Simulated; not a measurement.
## Electronic structure of C2H4AlN (SMILES N#C[CH2][AlH2]) in real space

Input

```
crystal:
  periodic: [false, false, false]
  atoms:
    - {symbol: N, position_ang: [-0.896330, 1.149898, 1.891674]}
    - {symbol: C, position_ang: [-0.113365, 0.891797, 1.082705]}
    - {symbol: C, position_ang: [0.744383, 0.447738, 0.015769]}
    - {symbol: Al, position_ang: [-0.454950, -0.945397, -0.748024]}
    - {symbol: H, position_ang: [1.677889, 0.047588, 0.414747]}
    - {symbol: H, position_ang: [0.955072, 1.266817, -0.673767]}
    - {symbol: H, position_ang: [-1.475597, -0.505099, -1.869453]}
    - {symbol: H, position_ang: [-0.345002, -2.410441, -0.169451]}
basis:
  gaussian: {orbitals: def2-TZVPP}
hamiltonian: {xc: pbe0, dispersion: d4}
output: {orbitals: {seedname: orbitals}}
```

Run with:

```sh
dft run in.yaml --threads 2 --pin off --events-out ev --progress --plain --max-ram 4352MiB
```

Geometry: PBE0-D4/def2-TZVP.

All numbers below come from an electronic-structure code, RKS PBE0-D4/def2-TZVPP.

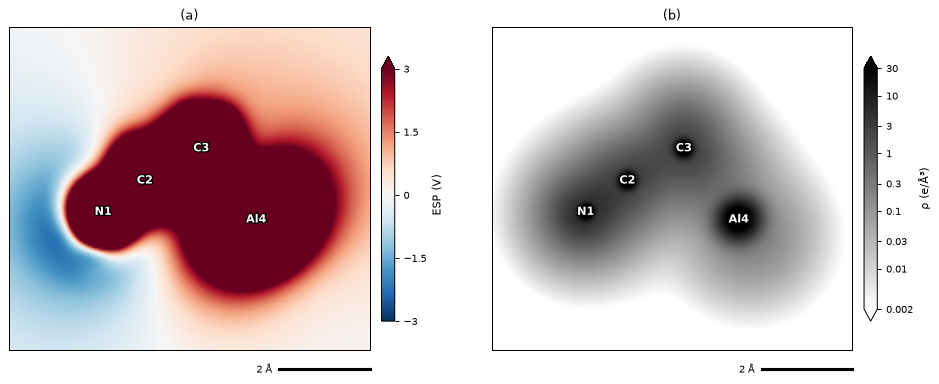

Figure 1. (a) electrostatic potential; (b) electron density on the plane of atoms C2, C3 and Al4.

Q: What do the fields say about this system?

A:
- The plane passes through N, C and Al nuclei.
- C–N (1.16 Å): ρ is about 3.6 e/Å³ halfway.
- C–C (1.44 Å): ρ is about 1.8 e/Å³ halfway.
- C–Al (1.99 Å): ρ at the midpoint is about 0.67 e/Å³.
- In this plane, outside the dense part of the molecule, the potential is most negative (−2.3 V) near N1.

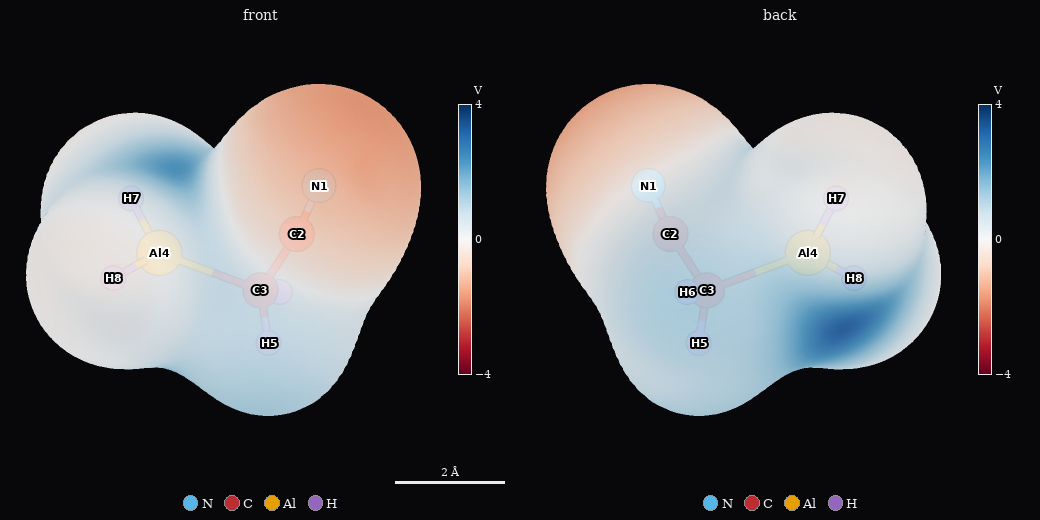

Figure 2. The electrostatic potential painted on the density surface at 0.001 e/bohr³, seen from the front and from behind; the colour scale runs from red (negative) to blue (positive).

Q: Describe the electrostatic potential map.

A: The most negative region (about −1.7 V) lies over N1, the most positive (about +3.1 V) over Al4. N1 is a likely acceptor of a hydrogen bond.

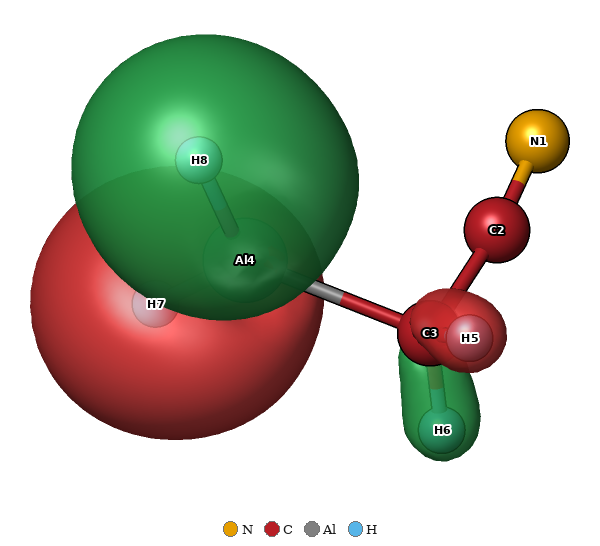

Figure 3. The HOMO−1 at ±0.08 Å⁻³ᐟ² (green and red are the two phases), seen at a tilt.

Q: Describe this orbital and give its energy.

A: It lies mainly on Al4 (about 35 %), H8 (about 30 %) and H7 (about 30 %). Its energy is −8.99 eV.

Cost: the PBE0-D4/def2-TZVPP single point behind this (8 atoms in its input) took 2 s of wall time on 2 threads of Arm Neoverse V2. The host was shared, and the program was a development build.
